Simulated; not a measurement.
# SiS2 (model cell, started as fluorite): a soft mode frozen in, part 3 of 3

Aim: this structure of SiS2 (model cell, started as fluorite) is to be tested for unstable modes, and one is followed downhill.

DFT PBEsol, scalar-relativistic, plane waves, PAW.

So far. Step 4 (The mode frozen in, largest atomic shift 0.45 Å): The run ends at a pressure of -0.17 GPa, with forces up to 0.31 eV/Å. Step 5 (Energy along the mode, all amplitudes (two of the runs …): The lowest of the steps tried is at 0.45 Å, 331 meV/atom below the parent; the bottom of the well need not coincide with a step.

The structure was built from a prototype and need not be the compound's stable phase.

## Step 7: The new phase in its own primitive cell

The relaxed structure is symmetrised, reduced to its primitive cell and relaxed tightly, as its phonons need.

Input file input.yaml:

```yaml
crystal:
  lattice:
    - [3.3485646955, 0.0, 0.0]
    - [0.0, 3.3485646955, 0.0]
    - [0.0, 0.0, 11.3871546265]
  atoms:
    - { symbol: Si, position: [0.5, 0.5, 0.5] }
    - { symbol: Si, position: [0.0, 0.0, 0.0] }
    - { symbol: S, position: [0.0, 0.5, 0.8811355333] }
    - { symbol: S, position: [0.5, 0.0, 0.1188644667] }
    - { symbol: S, position: [0.0, 0.5, 0.3811355333] }
    - { symbol: S, position: [0.5, 0.0, 0.6188644667] }
kpoints:
  mp_grid: { grid: [8, 8, 2] }
hamiltonian:
  xc: pbesol
scf:
  occupations: { method: fixed }
output:
  forces: true
  stress: true
  eigenvalues: true
relax:
  adjacent_minimum: "off"
  f_tol: 0.001
  max_steps: 60
  cell: { stress_tol: 0.01 }
```

The run is started by

```bash
$ dft run input.yaml --threads 4 --pin off --max-ram 7168MiB --backend cpu --events-out ev --progress --plain --runs-dir out
```

Numbers of over 12 decimals in the logs are rounded to 6 here.

The program printed:

```text
[...]
Crystal: 6 atoms, lattice volume = 127.683 Å³
Basis set: ecut = 420 eV, 2503 PW (Γ), exchange–correlation on 48×48×160 points (8 copies of the dense FFT grid, shifted against one another)
Bands: 22, of which v1, the nominal top of the filled ones, is band 16 counted from 1 (15 counted from 0)
Symmetry: 16 space group operations
[...]
k-points: 30 of 128
[...]
cell:  # Å, volume = 127.6829 Å³
    - [3.3485646955, 0.0, 0.0]
    - [0.0, 3.3485646955, 0.0]
    - [0.0, 0.0, 11.3871546265]
  atoms:
    - { symbol: Si, position: [0.5, 0.5, 0.500000] }
    - { symbol: Si, position: [0.0, 0.0, 0.0] }
    - { symbol: S, position: [0.0, 0.5, 0.881136] }
    - { symbol: S, position: [0.5, 0.0, 0.118864] }
    - { symbol: S, position: [0.0, 0.5, 0.381136] }
    - { symbol: S, position: [0.5, 0.0, 0.618864] }
[key lines of the parts left out:]
SCF converged after 6 iterations
Free energy (F): -4786.202071 eV
Fermi energy:    4.965164 eV
P = ⅓ Tr σ = -0.0004 GPa (-0.004 kbar)
```

Elapsed: 1.1 s, on 4 threads of AMD EPYC 9R45, shared host; peak memory 0.5 GiB.

Little changed from the start: no atom moved by 0.005 Å and no cell edge by 0.1 %.

This step gave:

```
pressure           : -3.92e-4 GPa
direct gap on mesh : 1.923 eV
```

The largest force component left is 0.21 meV/Å and the pressure is 0.000 GPa, within the tolerances set. The cell now holds 21.28 Å³/atom.

## Step 8: Modes of the new phase, k-mesh 8×8×2, occupations fixed

A relaxed structure may still be a saddle point, so its zone-centre modes are computed. The response to a homogeneous field gives the Born charges and the dielectric tensor, and its change with displacement the Raman tensors.

input.yaml: that of step 7 with these lines changed.

```diff
@@ -19,9 +19,7 @@
 output:
-  forces: true
-  stress: true
   eigenvalues: true
-relax:
-  adjacent_minimum: "off"
-  f_tol: 0.001
-  max_steps: 60
-  cell: { stress_tol: 0.01 }
+phonons:
+  method: dfpt
+  dielectric: true
+  rigid_motions: translations
+  raman: true
```

The program printed:

```text
[...]
Crystal: 6 atoms, lattice volume = 127.683 Å³
Basis set: ecut = 420 eV, 2503 PW (Γ), exchange–correlation on 48×48×160 points (8 copies of the dense FFT grid, shifted against one another)
Bands: 22, of which v1, the nominal top of the filled ones, is band 16 counted from 1 (15 counted from 0)
Symmetry: 16 space group operations
k-points: 68 of 128 (irreducible under 1 space group operation, time reversal used)
[...]
SCF iter   1: F=—  HF=-4786.208086 eV  |F-HF|=—  |Δ(HF+E_count)|=         —  Δρ=3.70e-3  dr2=2.17e-2  ethr=1.77e-3  ⟨swp⟩=5.3  Hψ=7517  notcnv=0  defer=265
[...]
SCF iter   8: F=-4786.202071 eV  HF=-4786.202071 eV  |F-HF|=2.18e-11  |Δ(HF+E_count)|=  9.05e-10  Δρ=1.09e-7  dr2=1.83e-11  ethr=1.00e-12  ⟨swp⟩=13.8  Hψ=10697  notcnv=0
SCF 1 converged in 8 iterations: F = -4786.202071 eV  dr2 = 1.83e-11
[...]
DFPT response loops at Γ: preconditioner auto → Resta (q_TF=auto, 2.166 Å⁻¹)  ε∞=6.4 (no band partly filled); β = 1.00, the filter's whole step (`scf.mixing.beta` (0.50) is not read by the response loops at its default; to damp them type it under 1.00, their step now; it binds the ground state too); Broyden in place of MSR1
── the response to a field inside a basis, on 16×16×6 k-points: an SCF that follows is theirs, and a resumed run solves both again ──
Bands: 17, of which v1, the nominal top of the filled ones, is band 16 counted from 1 (15 counted from 0)
k-points: 108 of 1536
[...]
Eigensolver: Dense (108 Hₖ)
SCF iter   1: F=—  HF=-4786.195730 eV  |F-HF|=—  |Δ(HF+E_count)|=         —  Δρ=1.04e-4  dr2=2.84e-6  ethr=1.00e-1
[...]
SCF iter   5: F=-4786.195734 eV  HF=-4786.195734 eV  |F-HF|=4.00e-11  |Δ(HF+E_count)|=  4.39e-10  Δρ=1.27e-7  dr2=2.75e-11  ethr=2.45e-12
SCF 1 converged in 5 iterations: F = -4786.195734 eV  dr2 = 2.75e-11
[...]
WARN: field response: ε∞ stands inside a basis, on 16×16×6 points; the force constants stand on the 8×8×2 k-mesh, whose period is 13.02 times the interband length at k = (0.0000, 0.0000, 0.0000), direct gap 1.923 eV, under 14: take them and everything formed from them as unconverged, and compare with a denser kpoints.mp_grid
SCF converged after 8 iterations
Free energy (F): -4786.202071 eV
[...]
Internal energy: -4786.202071 eV  (E = F + TS)
E sigma→0 (E₀):  -4786.202071 eV
Fermi energy:    4.965164 eV
[...]
--- Band table (eV; the first three rows and the last of 68) ---
  k-point 0: bands = [... 12 lower, 4.2821, 4.2821, 4.5228, 4.5228, 6.4457, 6.6514, 7.0173, 7.4740, ... 2 higher]
  k-point 1: bands = [... 12 lower, 4.3205, 4.3205, 4.4828, 4.4828, 6.5316, 6.5316, 7.3338, 7.3338, ... 2 higher]
  k-point 2: bands = [... 12 lower, 3.8861, 3.9213, 4.3609, 4.5877, 6.8568, 6.9254, 8.0636, 8.3501, ... 2 higher]
  k-point 67: bands = [... 12 lower, 1.4863, 1.4863, 2.8938, 2.8938, 7.5517, 7.5517, 7.5683, 7.5683, ... 2 higher]
--- Phonons (Γ-DFPT): 5 representative perturbations + reference, on 68 of 128 k-points (Σ response iterations 15) ---
  k mesh reduced under 1 symmetry operation, with k and −k counted as one. Each operation leaves every solved perturbation unchanged. A smaller set is not considered because the run solves the response to a homogeneous field
  ASR residual: 7.199e-5 → 0.000e0 eV/Å²; symmetrization residual: 2.411e-6 eV/Å²
  ASR residual per site (eV/Å²): 1.62e-5 1.62e-5 7.20e-5 7.20e-5 7.20e-5 7.20e-5
  Γ frequencies (cm⁻¹): 0.00 0.00 0.00 30.60 30.60 40.38 158.83 158.83 163.00 163.00 364.69 364.71 426.91 426.91 429.17 429.17 632.06 641.74
  ε∞ (high-frequency dielectric tensor):
        5.612174     0.000000     0.000000
        0.000000     5.612174     0.000000
        0.000000     0.000000     4.241331
  ε⁰ (static dielectric tensor: ions relaxed, cell fixed):
        9.157864     0.000000     0.000000
        0.000000     9.157864    -0.000000
        0.000000    -0.000000     4.395889
  ε⁰ − ε∞ (ionic part):
        3.545690     0.000000     0.000000
        0.000000     3.545690    -0.000000
        0.000000    -0.000000     0.154559
  softest optical mode at Γ: 30.60 cm⁻¹; the repairs (sum rule, projections) moved no ω² at Γ by more than (1.02 cm⁻¹)²
  Born effective charges Z* (e; rows j = field, columns β = displacement):
    site 0:
         3.39725   -0.00000   -0.00000
         0.00000    3.39725    0.00000
         0.00000    0.00000    1.25083
    site 1:
         3.39725   -0.00000   -0.00000
         0.00000    3.39725    0.00000
        -0.00000    0.00000    1.25083
    site 2:
        -0.83213   -0.00000   -0.00000
        -0.00000   -2.56512    0.00000
         0.00000    0.00000   -0.62542
    site 3:
        -2.56512    0.00000    0.00000
         0.00000   -0.83213    0.00000
        -0.00000    0.00000   -0.62542
    site 4:
        -2.56512    0.00000   -0.00000
         0.00000   -0.83213    0.00000
         0.00000   -0.00000   -0.62542
    site 5:
        -0.83213   -0.00000   -0.00000
        -0.00000   -2.56512    0.00000
         0.00000    0.00000   -0.62542
  Z* charge neutrality: 2.048e-3 e pre-enforcement
  solved inside a basis spanned on kpoints, on 16×16×6 k-points: ε∞ is read to err by 1.9e-2, Z* by 1.4e-2 e (field_mesh: kpoints solves on kpoints); Z* is corrected for what the basis lacks
  Raman tensors (in the event stream and the table raman_tensors.tsv): an entry may err by 1.6e-1 Å², one of the second-order susceptibility by 2.8e-19 pm/V (basis, points and sum rule); their sum over the sites missed zero by 3.553e-15 Å² ahead of its enforcement
  optical modes at Γ without the LO–TO term, one row a degenerate level:
      ω (cm⁻¹)  modes    IR ((D/Å)²/amu)  static Raman (Å⁴/amu)  depolarisation
         30.60      2             0.0000                 0.0873           0.750
         40.38      1             0.0000                 0.0363           0.750
        158.83      2             2.9748                 0.0000               —
        163.00      2             0.0000                44.0382           0.750
        364.69      1             0.0000                 0.0000               —
        364.71      1             0.0000               824.9419           0.019
        426.91      2            55.8810                 0.0000               —
        429.17      2             0.0000                22.6226           0.750
        632.06      1             3.6964                 0.0000               —
        641.74      1             0.0000                57.8742           0.750
  optical modes at Γ + LO–TO along q̂ = [1.0000, 0.0000, 0.0000]:
      ω (cm⁻¹)  modes    IR ((D/Å)²/amu)  static Raman (Å⁴/amu)  depolarisation
         30.60      2             0.0000                 0.0873           0.750
         40.38      1             0.0000                 0.0363           0.750
        158.83      1             1.4874                 0.0000               —
        163.00      2             0.0000                44.0382           0.750
        167.64      1             0.6235                 0.0000               —
        364.69      1             0.0000                 0.0000               —
        364.71      1             0.0000               824.9419           0.019
        426.91      1            27.9405                 0.0000               —
        429.17      2             0.0000                22.6226           0.750
        516.69      1            28.8044                 0.0000               —
        632.06      1             3.6964                 0.0000               —
        641.74      1             0.0000                57.8742           0.750
  optical modes at Γ + LO–TO along q̂ = [0.0000, 1.0000, 0.0000]:
      ω (cm⁻¹)  modes    IR ((D/Å)²/amu)  static Raman (Å⁴/amu)  depolarisation
         30.60      2             0.0000                 0.0873           0.750
         40.38      1             0.0000                 0.0363           0.750
        158.83      1             1.4874                 0.0000               —
        163.00      2             0.0000                44.0382           0.750
        167.64      1             0.6235                 0.0000               —
        364.69      1             0.0000                 0.0000               —
        364.71      1             0.0000               824.9419           0.019
        426.91      1            27.9405                 0.0000               —
        429.17      2             0.0000                22.6226           0.750
        516.69      1            28.8044                 0.0000               —
        632.06      1             3.6964                 0.0000               —
        641.74      1             0.0000                57.8742           0.750
  optical modes at Γ + LO–TO along q̂ = [0.0000, 0.0000, 1.0000]:
      ω (cm⁻¹)  modes    IR ((D/Å)²/amu)  static Raman (Å⁴/amu)  depolarisation
         30.60      2             0.0000                 0.0873           0.750
         40.38      1             0.0000                 0.0363           0.750
        158.83      2             2.9748                 0.0000               —
        163.00      2             0.0000                44.0382           0.750
        364.69      1             0.0000                 0.0000               —
        364.71      1             0.0000               824.9419           0.019
        426.91      2            55.8810                 0.0000               —
        429.17      2             0.0000                22.6226           0.750
        641.74      1             0.0000                57.8742           0.750
        643.47      1             3.6964                 0.0000               —
```

Run time: 1.9 min. Hardware: 4 threads; peak memory 2.4 GiB.

This step gave:

| Item | Value |
| --- | --- |
| sum-rule residual before enforcement | 7.20e-5 eV/Å² |
| miss of the charge sum rule | 0.002048 e |
| estimated error of the dielectric tensor | 0.01927 |
| estimated error of the Born charges | 0.01412 e |
| point group | 4/mmm |
| highest optical mode at the zone centre (no LO-TO term) | 641.7 cm⁻¹ |
| lowest optical zone-centre mode | 30.6 cm⁻¹ |
| mean high-frequency dielectric constant | 5.155 |
| largest Born charge (third of the trace) | 2.682 e |
| mean static dielectric constant | 7.571 |
| top of the zone-centre spectrum with the field | 643.5 cm⁻¹ |

Patterns of degenerate modes are one choice out of their space. The modes at Γ (shares of kinetic energy by element, %):

```csv
mode,frequency (cm⁻¹),symmetry,Si %,S %
1,0.0,acoustic,30,70
2,0.0,acoustic,30,70
3,0.0,acoustic,30,70
4,30.6,Eg,31,69
5,30.6,Eg,31,69
6,40.4,B1g,30,70
7,158.8,Eu,16,84
8,158.8,Eu,16,84
9,163.0,Eg,16,84
10,163.0,Eg,16,84
11,364.7,not assigned,0,100
12,364.7,not assigned,0,100
13,426.9,Eu,53,47
14,426.9,Eu,53,47
15,429.2,Eg,53,47
16,429.2,Eg,53,47
17,632.1,A2u,70,30
18,641.7,B1g,70,30
```

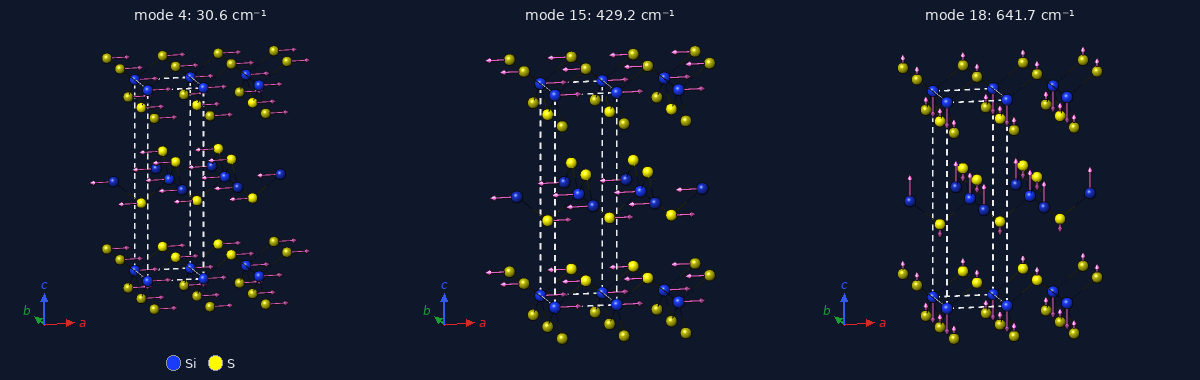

Displacement patterns of modes 4, 15 and 18 at Γ; arrows are exaggerated. 2×1×1 cells are drawn. Some periodic images of atoms are drawn too.

Optical modes at the zone centre, without and with the macroscopic field of the longitudinal modes; each column is sorted by frequency, so a row need not hold one and the same mode. Modes with and without the field, by row:

```csv
rank among optical modes,no field (cm⁻¹),"q along (1, 0, 0) (cm⁻¹)","q along (0, 0, 1) (cm⁻¹)"
1,30.6,30.6,30.6
2,30.6,30.6,30.6
3,40.4,40.4,40.4
4,158.8,158.8,158.8
5,158.8,163,158.8
6,163,163,163
7,163,167.6,163
8,364.7,364.7,364.7
9,364.7,364.7,364.7
10,426.9,426.9,426.9
11,426.9,429.2,426.9
12,429.2,429.2,429.2
13,429.2,516.7,429.2
14,632.1,632.1,641.7
15,641.7,641.7,643.5
```

Born charge (rows field, columns displacement) (e), principal values of the symmetric part by kind of site:

```csv
atom,atoms with these values,low,middle,high,mean
Si1,2,1.25,3.40,3.40,2.68
S3,4,-2.57,-0.83,-0.63,-1.34
```

In full for S3:

```
-0.83  0.00  0.00
 0.00 -2.57  0.00
 0.00  0.00 -0.63
```

High-frequency dielectric tensor:

```
5.61 0.00 0.00
0.00 5.61 0.00
0.00 0.00 4.24
```

Static dielectric tensor (ions relaxed, fixed cell):

```
9.16 0.00 0.00
0.00 9.16 0.00
0.00 0.00 4.40
```

Transverse modes. Lines of the infrared spectrum (strongest = 100):

```csv
position (cm⁻¹),lines merged,relative intensity
31,1,0.0
40,1,0.0
159,1,5.3
163,1,0.0
365,2,0.0
427,1,100
429,1,0.0
632,1,6.6
642,1,0.0
```

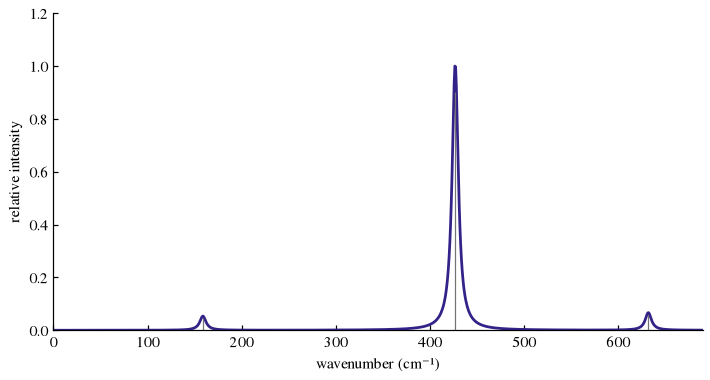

The infrared spectrum, broadened with Lorentzians of width 8 cm⁻¹; bars mark the lines.

Activity x (w_L - w)^4 (n + 1)/w, 532 nm, 300 K; the tensors are static ones, while 532 nm light lies above the computed direct gap, where resonance would change the heights; modes without the macroscopic field alone. Raman lines, with heights relative to the strongest:

```csv
position (cm⁻¹),lines merged,relative intensity
31,1,0.8
40,1,0.2
159,1,0.0
163,1,19
365,2,100
427,1,0.0
429,1,2.2
632,1,0.0
642,1,3.2
```

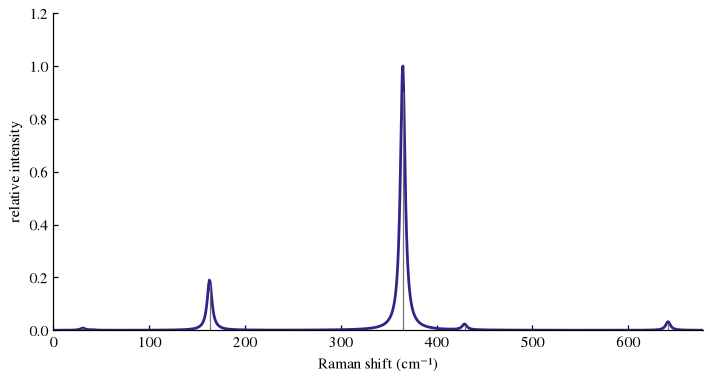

The Raman spectrum, broadened with Lorentzians of width 6 cm⁻¹; bars mark the lines.

Before it was imposed, the acoustic sum rule was missed by 7.2e-5 eV/Å² and the charge sum rule by 0.0020 e. Small misses are needed for a sound result but don't prove that mesh and cutoff are converged. The lowest optical mode is real, 30.6 cm⁻¹.

The log warns of the k mesh: “the force constants stand on the 8×8×2 k-mesh, whose period is 13.02 times the interband length at k = (0.0000, 0.0000, 0.0000), direct gap 1.923 eV, under 14: take them and everything formed from them as unconverged”.

## Step 9: Summary of results

```yaml
unstable_mode_of_the_parent: q = (0, -0.5, -0.5), 370i cm⁻¹
depth_at_the_lowest_point_sampled: 331 meV/atom
largest_atomic_shift_at_that_point: 0.45 Å
space_group_reached_within_0p01_a: P4_2/nmc
energy_gained_over_the_parent_first_relaxation_on_the_mesh_of_the_frozen_mode: 890 meV/atom
volume_per_atom_phase_reached: 21.3 Å³
gap_on_the_k_mesh_phase_reached: 1.48 eV
lowest_optical_zone_centre_mode_phase_reached: 30.6 cm⁻¹
highest_optical_mode_at_the_zone_centre_no_lo_to_term_phase_reached: 642 cm⁻¹
```

Along this mode the structure falls into P4_2/nmc, 890 meV/atom below the parent. At the parent's cell the well is 331.4 meV/atom deep on the steps tried, with its lowest point at a shift of 0.45 Å. Relaxing atoms and cell changes the gain by +559.08 meV/atom against the lowest step (energies at zero smearing). Most of the total comes from this relaxation. The new phase has no imaginary mode at the zone centre of its cell; other wavevectors were not checked. Of the 2 patterns followed to their end from this parent, this one reaches the lowest energy. Each path keeps the symmetry of its pattern, so a lower phase may lie along a pattern not tried. With the field response the log warns that the k mesh is coarse for the force constants too, so the frequencies may not be converged. With no gap, or one that is small against the smearing, the frequencies hang on the k mesh and the smearing, most of all near Kohn anomalies. The starting cell was built on a prototype and not taken from a measurement, so the phase need not exist.

[Logs are printed without paths, hosts, clocks, repeated set-up lines and the standing remarks that a program may print on its own settings, such as how far it seeks lower states.]

[Hosts, paths, dates, database ids (printed as entryN), source tags and the programs' standing remarks are cut or masked in the printed files.]
